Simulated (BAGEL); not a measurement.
**PBE0/cc-pVDZ (density fitting with qzvpp-jkfit) run of Mg2N2H6 ((HMg-mu-NH2)2)**

Aim: the energy change on altering one bond length of Mg2N2H6 ((HMg-mu-NH2)2) at PBE0/cc-pVDZ (density fitting with qzvpp-jkfit), from 2 runs. 

Program for the calculation: BAGEL 1.2.2.

1 further run of the same task is left out (set aside as unsound or not needed).

## 1. The structure to begin with

Mg2N2H6 has 10 atoms, charge 0, and is taken as a singlet. Geometry: a GFN2-xTB relaxation, a rough one for these elements and not checked as a minimum.

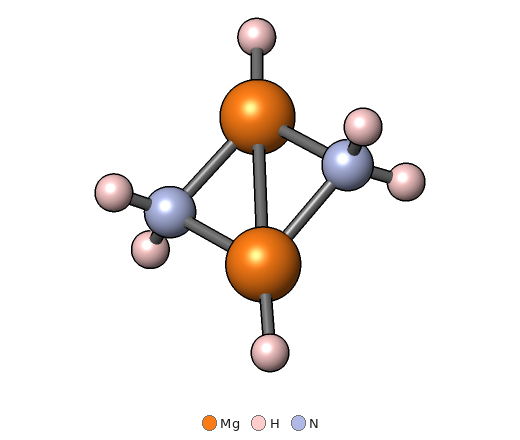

The structure, seen from a chosen angle (magnesium orange, hydrogen pink, nitrogen light blue).

## 2. The energy at PBE0/cc-pVDZ (density fitting with qzvpp-jkfit)

calc.json

```json
{ "bagel" : [

{
  "title" : "molecule",
  "basis" : "cc-pvdz.json",
  "df_basis" : "qzvpp-jkfit",
  "angstrom" : true,
  "geometry" : [
    { "atom" : "Mg", "xyz" : [    1.338360,    0.284230,    0.258160 ] },
    { "atom" : "H", "xyz" : [    2.868610,    0.527950,    0.583890 ] },
    { "atom" : "N", "xyz" : [   -0.374750,    0.579170,    1.303520 ] },
    { "atom" : "Mg", "xyz" : [   -1.334070,   -0.319830,   -0.242200 ] },
    { "atom" : "H", "xyz" : [   -2.829770,   -0.790830,   -0.466730 ] },
    { "atom" : "N", "xyz" : [    0.364300,   -0.504920,   -1.336630 ] },
    { "atom" : "H", "xyz" : [   -0.629740,    1.547110,    1.499900 ] },
    { "atom" : "H", "xyz" : [   -0.438000,    0.102730,    2.203460 ] },
    { "atom" : "H", "xyz" : [    0.408620,    0.029650,   -2.204240 ] },
    { "atom" : "H", "xyz" : [    0.626430,   -1.455260,   -1.599130 ] }
  ]
},
{
  "title" : "ks",
  "xc_func" : "pbe0"
},
{
  "title" : "print",
  "file" : "orbitals.molden",
  "orbitals" : true
}

]}
```

The basis set cc-pVDZ is read from a file made from the Basis Set Exchange's data (not shown).

Command:

```sh
$ BAGEL_NUM_THREADS=1 BAGEL calc.json > calc.out
```

The log of the run:

```text
* using 1 threads per process

  ===============================================================
  ===============================================================

  *** Geometry ***

  { "atom" : "Mg", "xyz" : [      2.529134,      0.537117,      0.487852 ] },
  { "atom" : "H", "xyz" : [      5.420887,      0.997681,      1.103392 ] },
  { "atom" : "N", "xyz" : [     -0.708175,      1.094473,      2.463296 ] },
  { "atom" : "Mg", "xyz" : [     -2.521027,     -0.604391,     -0.457692 ] },
  { "atom" : "H", "xyz" : [     -5.347490,     -1.494452,     -0.881992 ] },
  { "atom" : "N", "xyz" : [      0.688427,     -0.954161,     -2.525865 ] },
  { "atom" : "H", "xyz" : [     -1.190036,      2.923614,      2.834400 ] },
  { "atom" : "H", "xyz" : [     -0.827700,      0.194132,      4.163936 ] },
  { "atom" : "H", "xyz" : [      0.772180,      0.056030,     -4.165410 ] },
  { "atom" : "H", "xyz" : [      1.183781,     -2.750043,     -3.021918 ] },

  Number of auxiliary basis functions:      486

  Since a DF basis is specified, we compute 2- and 3-index integrals:
    o Being stored without compression. Storage requirement is 0.034 GB

  Number of basis functions:       94
  Number of electrons      :       44

    * METHOD: MOLECULE                             0.23

  *** Kohn-Sham DFT ***

    * Removing 20051 points whose weight is below 1.00e-10
    * Grid points: 129009

  === Nuclear Repulsion ===
   179.3388686187

       - DIIS with orbital gradients will be used.

  === KS iteration (pbe0 / cc-pvdz.json) ===
      0       -490.52145514          0.08329607           0.40
      1       -483.64887901          0.11465877           0.39
      2       -496.34343756          0.09050979           0.38
      3       -512.52333831          0.02215592           0.37
      4       -512.95895158          0.00639799           0.43
      5       -512.98056578          0.00539996           0.37
      6       -512.98425318          0.00472659           0.37
      7       -512.99557266          0.00193262           0.41
      8       -512.99823189          0.00039163           0.39
      9       -512.99832292          0.00007537           0.38
     10       -512.99832603          0.00000799           0.38
     11       -512.99832610          0.00000079           0.38
     12       -512.99832610          0.00000038           0.38
     13       -512.99832610          0.00000011           0.38
     14       -512.99832610          0.00000002           0.38
     15       -512.99832610          0.00000000           0.38
    * SCF iteration converged.

    * Permanent dipole moment:
           (    0.030817,    -0.189239,     0.084568) a.u.

    * METHOD: KS                                   6.97

    * METHOD: PRINT                                0.02

  ===============================================================
```

Wall time 7.5 s (1 thread of Arm Neoverse V2, shared host); peak memory 0.55 GiB.

## 3. The distorted shape

dft.json

```json
{ "bagel" : [

{
  "title" : "molecule",
  "basis" : "cc-pvdz.json",
  "df_basis" : "qzvpp-jkfit",
  "angstrom" : "true",
  "geometry" : [
    { "atom" : "Mg", "xyz" : [       1.357334,       0.427157,      -0.011813 ] },
    { "atom" : "H", "xyz" : [       2.887584,       0.670877,       0.313917 ] },
    { "atom" : "N", "xyz" : [      -0.355776,       0.722097,       1.033547 ] },
    { "atom" : "Mg", "xyz" : [      -1.315096,      -0.176903,      -0.512173 ] },
    { "atom" : "H", "xyz" : [      -2.810796,      -0.647903,      -0.736703 ] },
    { "atom" : "N", "xyz" : [       0.383274,      -0.361993,      -1.606603 ] },
    { "atom" : "H", "xyz" : [      -0.610766,       1.690037,       1.229927 ] },
    { "atom" : "H", "xyz" : [      -0.438000,       0.102730,       2.203460 ] },
    { "atom" : "H", "xyz" : [       0.427594,       0.172577,      -2.474213 ] },
    { "atom" : "H", "xyz" : [       0.645404,      -1.312333,      -1.869103 ] }
  ]
},

{
  "title" : "ks",
  "xc_func" : "pbe0"
},

{
  "title" : "print",
  "file" : "orbitals.molden",
  "orbitals" : "true"
}

]}
```

The basis set cc-pVDZ is read from a file made from the Basis Set Exchange's data (not shown).

Command:

```sh
$ BAGEL_NUM_THREADS=1 BAGEL dft.json > dft.out
```

The log of the run:

```text
* using 1 threads per process

  ===============================================================
  ===============================================================

  *** Geometry ***

  { "atom" : "Mg", "xyz" : [      2.564990,      0.807210,     -0.022323 ] },
  { "atom" : "H", "xyz" : [      5.456743,      1.267774,      0.593217 ] },
  { "atom" : "N", "xyz" : [     -0.672319,      1.364566,      1.953121 ] },
  { "atom" : "Mg", "xyz" : [     -2.485171,     -0.334298,     -0.967867 ] },
  { "atom" : "H", "xyz" : [     -5.311635,     -1.224359,     -1.392167 ] },
  { "atom" : "N", "xyz" : [      0.724283,     -0.684068,     -3.036040 ] },
  { "atom" : "H", "xyz" : [     -1.154180,      3.193707,      2.324225 ] },
  { "atom" : "H", "xyz" : [     -0.827700,      0.194132,      4.163936 ] },
  { "atom" : "H", "xyz" : [      0.808036,      0.326123,     -4.675585 ] },
  { "atom" : "H", "xyz" : [      1.219637,     -2.479950,     -3.532093 ] },

  Number of auxiliary basis functions:      486

  Since a DF basis is specified, we compute 2- and 3-index integrals:
    o Being stored without compression. Storage requirement is 0.034 GB

  Number of basis functions:       94
  Number of electrons      :       44

    * METHOD: MOLECULE                             0.23

  *** Kohn-Sham DFT ***

    * Removing 19676 points whose weight is below 1.00e-10
    * Grid points: 129384

  === Nuclear Repulsion ===
   177.9860294610

       - DIIS with orbital gradients will be used.

  === KS iteration (pbe0 / cc-pvdz.json) ===
      0       -490.46918995          0.08224344           0.40
      1       -485.63649538          0.10886570           0.40
      2       -495.63491270          0.09025260           0.39
      3       -512.29477483          0.02939764           0.38
      4       -512.60890321          0.02350232           0.44
      5       -512.88956498          0.01037059           0.38
      6       -512.91786961          0.00777095           0.40
      7       -512.94949778          0.00317992           0.55
      8       -512.95658723          0.00068355           0.39
      9       -512.95689953          0.00005581           0.39
     10       -512.95690140          0.00001213           0.38
     11       -512.95690150          0.00000647           0.39
     12       -512.95690153          0.00000113           0.38
     13       -512.95690153          0.00000018           0.38
     14       -512.95690153          0.00000013           0.39
     15       -512.95690153          0.00000002           0.38
     16       -512.95690153          0.00000000           0.38
    * SCF iteration converged.

    * Permanent dipole moment:
           (    0.027360,    -0.169608,     0.077225) a.u.

    * METHOD: KS                                   7.61

    * METHOD: PRINT                                0.02

  ===============================================================
```

It took 8.1 s on 1 thread of Arm Neoverse V2, shared host; peak memory 0.55 GiB.

## 4. What came out

Level: PBE0/cc-pVDZ (density fitting with qzvpp-jkfit).

| quantity | value |
| --- | --- |
| first shape: total energy | -512.99833 Eh |
| first shape: dipole moment | 0.53 D |
| first shape: HOMO energy | -6.62 eV |
| first shape: LUMO energy | -0.46 eV |
| first shape: HOMO–LUMO gap | 6.15 eV |
| distorted shape: total energy | -512.95690 Eh |
| distorted shape: dipole moment | 0.48 D |
| distorted shape: HOMO energy | -6.60 eV |
| distorted shape: LUMO energy | -0.81 eV |
| distorted shape: HOMO–LUMO gap | 5.80 eV |
| energy change with the N3–H8 bond stretched from 1.020 to 1.326 Å | 1.127 eV |

In words: With the N3–H8 bond stretched from 1.020 to 1.326 Å the energy rises by 1.13 eV (109 kJ/mol). The first shape isn't relaxed at this level, so the change isn't measured from a minimum.
